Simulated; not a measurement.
# Electron bands of BP by PBE and HSE06

A single layer of BP with a hexagonal cell, flat, a = 3.214 Å in the plane. The same cell and path were run with PBE and HSE06. Each set has its zero at its own valence-band top.

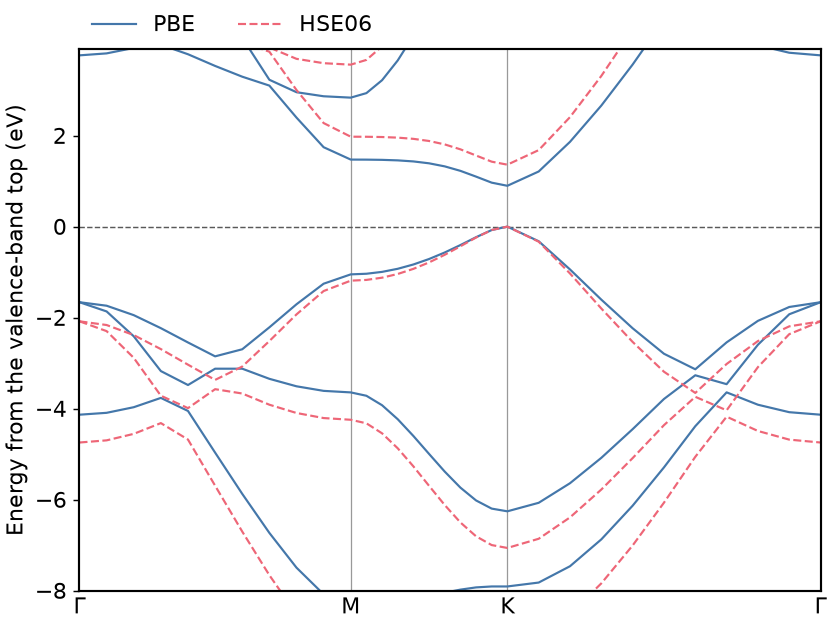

```
functional  gap on the path (eV)  smallest vertical gap (eV)  valence top  conduction bottom
       PBE                  0.90                        0.90            K                  K
     HSE06                  1.36                        1.36            K                  K
```

HSE06 gives the widest gap on this path, 1.36 eV, and PBE the narrowest, 0.90 eV: 0.46 eV apart. Both band edges stay at the same points.

Unless a measurement is named, the values are calculated.

What the underlying runs cost (SCF and bands, BP, 2 atoms, cutoff 420 eV), all on 12 threads of Arm Neoverse V2, shared host:

| level | k-mesh | wall time |
| --- | --- | --- |
| PBE | 12×12×1 | 13 s |
| HSE06 | 6×6×1 | 27 s |
